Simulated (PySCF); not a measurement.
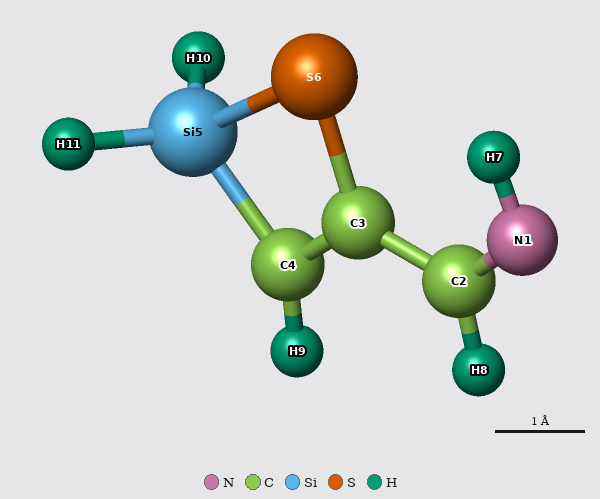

Figure 1. The structure (ball-and-stick view, seen at a tilt; atoms are numbered from 1 in the order of the input).

# Two runs on C3H5NSSi

System: C3H5NSSi.
Method of run 1: GIAO PBE0/6-31G* NMR shielding, non-relativistic, gas phase (PySCF 2.14.0).

The geometry comes from this level: PBE0-D3(BJ)/def2-SVP. Text and figures count atoms from 1; the logs count them from 0 in places.

### Input file, run 1
```
{"job": {"kind": "nmr", "xc": "PBE0", "basis": "6-31G*", "pop": true}, "charge": 0, "multiplicity": 1}
N     -2.423878     0.583655     1.359043
C     -1.676918    -0.276714     0.802867
C     -0.316088    -0.060550     0.290190
C      0.500691    -0.951628    -0.322494
Si     1.888149     0.247510    -0.576747
S      0.460836     1.562207     0.433304
H     -1.938059     1.490000     1.412271
H     -2.054975    -1.305101     0.672073
H      0.249112    -1.994616    -0.523510
H      3.148812     0.027562     0.185663
H      2.197499     0.661895    -1.973899
```

The first line tells a small driver script what to run in PySCF; the rest is the geometry in Å.

Launched with:
```bash
OMP_NUM_THREADS=1 python <driver script> task.json out
```

Hardware: 1 CPU thread, shared host.

### Output (run 1)
```
coarse grid: 10672 points
cycle   1  E = -859.2461550064  dE =  8.120e-01  |g| = 4.064e-01  |ddm| = 3.447e+00
cycle   2  E = -859.1990606118  dE =  4.709e-02  |g| = 6.164e-01  |ddm| = 1.063e+00
cycle   3  E = -859.2879262821  dE = -8.887e-02  |g| = 1.201e-01  |ddm| = 6.477e-01
cycle   4  E = -859.2914082627  dE = -3.482e-03  |g| = 3.441e-02  |ddm| = 1.514e-01
cycle   5  E = -859.2916855748  dE = -2.773e-04  |g| = 1.369e-02  |ddm| = 5.335e-02
cycle   6  E = -859.2917372126  dE = -5.164e-05  |g| = 4.660e-03  |ddm| = 2.119e-02
cycle   7  E = -859.2917432961  dE = -6.084e-06  |g| = 1.132e-03  |ddm| = 6.763e-03
final grid: 95152 points
cycle   8  E = -859.2220615740  dE = -9.534e-06  |g| = 8.448e-03  |ddm| = 2.154e-02
cycle   9  E = -859.2220427225  dE =  1.885e-05  |g| = 1.161e-02  |ddm| = 2.506e-02
cycle  10  E = -859.2220821112  dE = -3.939e-05  |g| = 9.413e-04  |ddm| = 1.563e-02
cycle  11  E = -859.2220823196  dE = -2.084e-07  |g| = 3.358e-04  |ddm| = 1.313e-03
cycle  12  E = -859.2220823444  dE = -2.471e-08  |g| = 1.029e-04  |ddm| = 3.519e-04
cycle  13  E = -859.2220823466  dE = -2.274e-09  |g| = 2.445e-05  |ddm| = 1.003e-04
cycle  14  E = -859.2220823468  dE = -1.512e-10  |g| = 1.123e-05  |ddm| = 4.386e-05
converged SCF energy = -859.2220823468

GIAO shielding tensors (ppm)
atom      isotropic    diamagn.    paramagn.     s11        s22        s33       span
  0 N      -58.083     326.939    -385.021   -356.868    -76.371    258.992    615.860
  1 C       40.287     253.458    -213.170    -60.408     55.010    126.261    186.669
  2 C       35.841     261.465    -225.624    -54.790     53.571    108.743    163.533
  3 C       79.053     259.852    -180.799     -0.220     73.437    163.942    164.162
  4 Si     422.616     882.319    -459.704    386.370    421.698    459.779     73.409
  5 S      640.496    1059.948    -419.452    385.565    663.724    872.200    486.635
  6 H       21.659      33.010     -11.351     11.311     24.151     29.516     18.205
  7 H       24.165      28.346      -4.181     22.338     22.901     27.256      4.918
  8 H       26.281      31.088      -4.807     24.612     25.175     29.055      4.443
  9 H       26.449      28.478      -2.029     23.610     24.535     31.202      7.592
 10 H       26.448      28.726      -2.278     23.604     24.563     31.176      7.572
```

For run 2 the input was changed thus:
```diff
-"basis": "6-31G*"
+"basis": "IGLO-III"
```

How does run 2 compare with run 1?

The total energy of run 2 is 82.0 kcal/mol lower, which measures the change of settings and not a stability. The HOMO goes from −6.76 to −6.87 eV. The LUMO goes from −1.77 to −2.02 eV. The dipole moment goes from 3.30 to 3.10 D. Of all shieldings, the largest change is that of S6, by −60.8 ppm. The SCF takes 15 iterations against 14. The basis functions go from 102 to 278.

### Output (run 2)
```
coarse grid: 10672 points
cycle   1  E = -859.3040502981  dE =  7.359e-01  |g| = 4.506e-01  |ddm| = 2.718e+00
cycle   2  E = -859.2544812812  dE =  4.957e-02  |g| = 6.469e-01  |ddm| = 7.862e-01
cycle   3  E = -859.3434152021  dE = -8.893e-02  |g| = 1.456e-01  |ddm| = 4.408e-01
cycle   4  E = -859.3474736253  dE = -4.058e-03  |g| = 5.671e-02  |ddm| = 1.260e-01
cycle   5  E = -859.3482222807  dE = -7.487e-04  |g| = 1.538e-02  |ddm| = 4.722e-02
cycle   6  E = -859.3482794060  dE = -5.713e-05  |g| = 6.743e-03  |ddm| = 1.812e-02
cycle   7  E = -859.3482903456  dE = -1.094e-05  |g| = 2.152e-03  |ddm| = 6.431e-03
cycle   8  E = -859.3482914826  dE = -1.137e-06  |g| = 4.672e-04  |ddm| = 1.658e-03
final grid: 95152 points
cycle   9  E = -859.3527344208  dE = -6.346e-05  |g| = 8.289e-03  |ddm| = 4.288e-02
cycle  10  E = -859.3527204643  dE =  1.396e-05  |g| = 1.037e-02  |ddm| = 1.530e-02
cycle  11  E = -859.3527470036  dE = -2.654e-05  |g| = 1.630e-03  |ddm| = 1.032e-02
cycle  12  E = -859.3527476463  dE = -6.427e-07  |g| = 7.525e-04  |ddm| = 1.697e-03
cycle  13  E = -859.3527477782  dE = -1.318e-07  |g| = 1.939e-04  |ddm| = 5.548e-04
cycle  14  E = -859.3527477855  dE = -7.330e-09  |g| = 5.415e-05  |ddm| = 1.153e-04
cycle  15  E = -859.3527477862  dE = -7.187e-10  |g| = 1.227e-05  |ddm| = 4.481e-05
converged SCF energy = -859.3527477862

GIAO shielding tensors (ppm)
atom      isotropic    diamagn.    paramagn.     s11        s22        s33       span
  0 N      -96.213     325.680    -421.893   -410.561   -124.539    246.460    657.020
  1 C       11.224     251.463    -240.238   -100.863     26.362    108.174    209.038
  2 C        7.553     247.762    -240.208    -95.849     24.908     93.601    189.450
  3 C       56.001     260.380    -204.379    -33.658     47.757    153.905    187.563
  4 Si     382.314     887.997    -505.683    342.301    393.166    411.475     69.174
  5 S      579.730    1061.299    -481.569    305.016    627.700    806.472    501.456
  6 H       21.202      34.052     -12.850     11.189     23.178     29.239     18.050
  7 H       23.165      29.201      -6.036     21.118     22.119     26.258      5.140
  8 H       25.350      31.881      -6.531     23.950     24.743     27.356      3.405
  9 H       25.811      28.784      -2.973     22.879     24.082     30.472      7.593
 10 H       25.808      29.059      -3.252     22.870     24.104     30.448      7.578
```

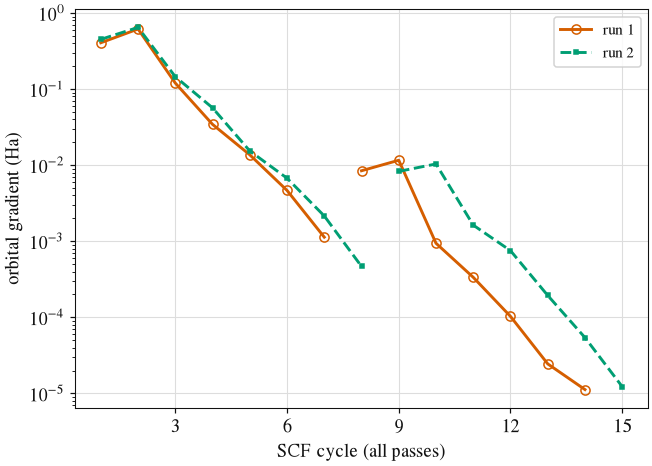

Figure 2. Convergence of the two runs: orbital gradient against the SCF cycle. A break in a curve parts two SCF passes (coarse and final grid). Run 1 takes 14 cycles in all, and run 2 takes 15.

### The two runs side by side

| quantity | run 1 | run 2 |
| --- | --- | --- |
| outcome | converged | converged |
| total energy (hartree) | −859.222082 | −859.352748 |
| HOMO (eV) | −6.76 | −6.87 |
| LUMO (eV) | −1.77 | −2.02 |
| dipole moment (D) | 3.30 | 3.10 |
| shielding of N1 (ppm) | −58.1 | −96.2 |
| shielding of C2 (ppm) | 40.3 | 11.2 |
| shielding of C3 (ppm) | 35.8 | 7.6 |
| shielding of C4 (ppm) | 79.1 | 56.0 |
| shielding of Si5 (ppm) | 422.6 | 382.3 |
| shielding of S6 (ppm) | 640.5 | 579.7 |
| shielding of H8 (ppm) | 24.2 | 23.2 |
| SCF iterations | 14 | 15 |
| basis functions | 102 | 278 |
| wall time (shared host) | 11 s | 42 s |

Hardware for the timed runs behind this: one thread of Arm Neoverse V1. The machines were shared with other jobs.
